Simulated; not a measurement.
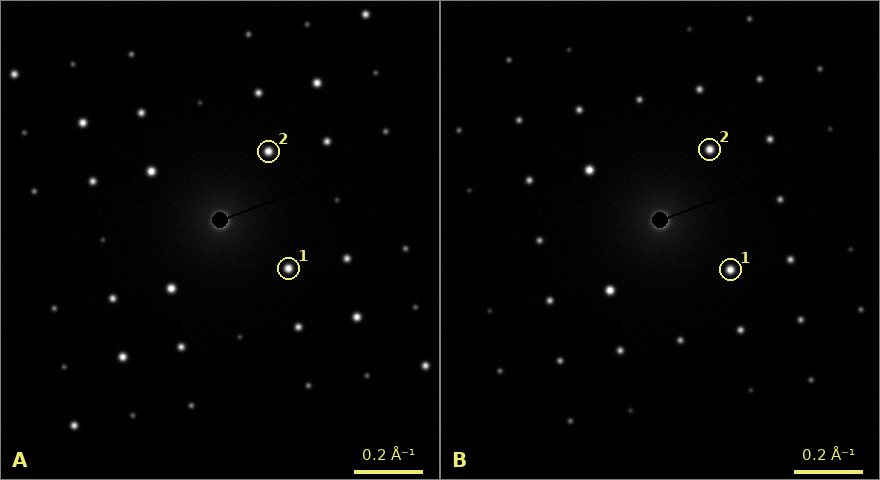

Kinematic electron diffraction patterns (300 kV, B = 0.5 Å², same scale) along [001] of the run's own cell, for the start and the end of one relaxation of GaP2 with the program, DFT PBE, scalar-relativistic, plane waves, PAW. k mesh 8×8×10. The start is a generated model structure, and the relaxation ends in the nearest stationary point of its symmetry, not necessarily the ground state. Spot 1 is -1 -1 0 and spot 2 is 1 -1 0 in both.

Start structure:

```yaml
crystal:
  lattice:
    - [5.68660, 0.00000, 0.00000]
    - [0.00000, 5.68660, 0.00000]
    - [0.00000, 0.00000, 3.77172]
  atoms:
    - { symbol: Ga, position: [0.00000, 0.00000, 0.00000] }
    - { symbol: Ga, position: [0.50000, 0.50000, 0.50000] }
    - { symbol: P, position: [0.31080, 0.31080, 0.00000] }
    - { symbol: P, position: [0.18920, 0.81080, 0.50000] }
    - { symbol: P, position: [0.68920, 0.68920, 0.00000] }
    - { symbol: P, position: [0.81080, 0.18920, 0.50000] }
```

> Which pattern belongs to the start structure, and which to the relaxed one?

A is the start: its cell gives d(1) = 4.021 Å, d(2) = 4.021 Å and an angle of 90.0°. B is the relaxed structure, with d(1) = 3.913 Å (-2.7 %), d(2) = 3.913 Å (-2.7 %) and 90.0°.

> Name reflections whose intensity changes strongly on relaxation.

0 2 0 goes from 0.79 to 14 % of the strongest spot; 2 -2 0 goes from 71 to 12 % of the strongest spot.

> Summarise the relaxation behind the change.

The volume changed by +14.4 % to 23.26 Å³ an atom; with the mean shift removed, the atoms moved by up to 0.42 Å relative to the cell; the space group stayed P4_2/mnm (No. 136); the free energy fell by 81 meV an atom. Relaxed cell: a = 5.534 Å, b = 5.534 Å, c = 4.556 Å, α = 90.00°, β = 90.00°, γ = 90.00°.

Timing: the PBE cell relaxation behind this (6 atoms in its input) took 7.9 min of wall time on one thread of Arm Neoverse V1, with a peak memory of 0.56 GiB. The command was `dft run input.yaml --threads 1 --pin off --max-ram 2560MiB --backend cpu --events-out ev --progress --plain --runs-dir out`. The host was shared, and the program was a development build.
